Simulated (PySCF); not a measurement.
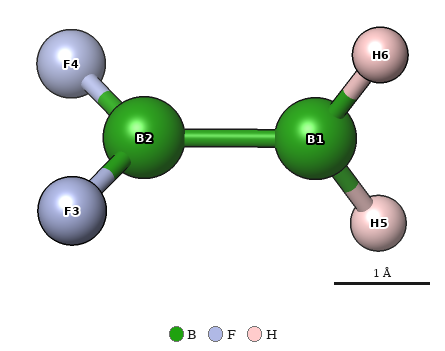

*The structure (ball-and-stick view, seen at a tilt; atoms are numbered from 1 in the order of the input).*

Run report: B2H2F2, excited-state calculation

The run: excited-state calculation of B2H2F2. Method and program: TDA (HSE06)/dyall-v2z, RKS, sfX2C (PySCF 2.14.0).

The geometry was optimised with HSE12/MINAO.

Input (input.py):
```python
from pyscf import gto, dft, tdscf

mol = gto.M(
    atom='mol.xyz',
    max_memory=1860,
    verbose=3,
    basis='dyall-v2z',
    charge=0,
)

mf = dft.RKS(mol)
mf.xc = 'hse06'
mf = mf.x2c()
mf = mf.density_fit(auxbasis='cc-pvdz-jkfit')
mf.kernel()

e_final = mf.e_tot
print(f'total energy: {e_final:.8f} hartree')

td = tdscf.TDA(mf)
td.nstates = 4
td.kernel()
td.analyze()
roots = td.e * 27.211386
osc = td.oscillator_strength()
print('state   eV      nm      f')
for i, (w, f) in enumerate(zip(roots, osc), 1):
    print('%3d %9.4f %8.1f %9.5f' % (i, w, 1239.842 / w, f))
```

File mol.xyz:
```
6

B     -0.419304     0.684232    -0.318183
B      0.384790    -0.784044     0.353052
F      0.701746    -1.918296    -0.470489
F      0.748260    -0.893735     1.738808
H     -1.744450     0.774092    -0.338279
H      0.306040     1.686646    -0.800927
```

Command:
```bash
OMP_NUM_THREADS=1 python input.py
```

What the program printed:
```
converged SCF energy = -250.676270294645
total energy: -250.67627029 hartree
Excitation energies (eV)
[4.90321714 5.37559829 6.94498082 7.71087613]

** Singlet excitation energies and oscillator strengths **
state   eV      nm      f
  1    4.9032    252.9   0.00103
  2    5.3756    230.6   0.00000
  3    6.9450    178.5   0.05960
  4    7.7109    160.8   0.00118
```

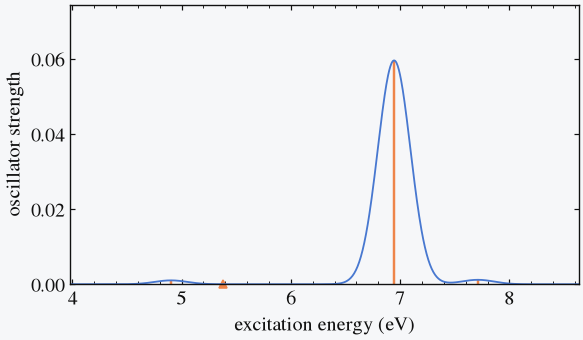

*Computed excitations as sticks (degenerate states added up, dark ones marked on the axis), with a Gaussian envelope of 0.35 eV full width at half maximum, scaled to the tallest.*

Of the 4 states the lowest lies at 4.90 eV (f = 0.001); the strongest line is at 6.94 eV, or 179 nm (f = 0.060).

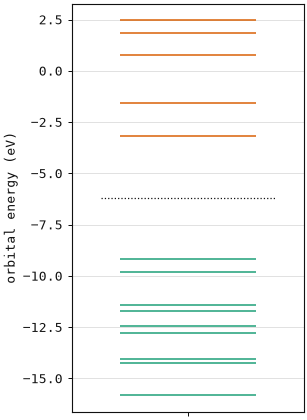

*Orbital energies near the frontier; the dotted line parts filled from empty levels, and levels within 0.02 eV of each other stand side by side.*

Highest filled −9.16 eV, lowest empty −3.20 eV, 5.96 eV apart.

Key numbers:

- outcome: converged
- total energy: −250.676270 hartree
- basis functions: 150
- HOMO: −9.16 eV
- LUMO: −3.20 eV
- dipole moment: 1.86 D
- lowest excitation: 4.90 eV
- hardware: 1 thread of Intel Xeon @ 2.50GHz (Skylake/Cascade Lake), 189 GiB of memory available, shared host
- wall time: 5.1 min
- peak memory: 0.69 GiB
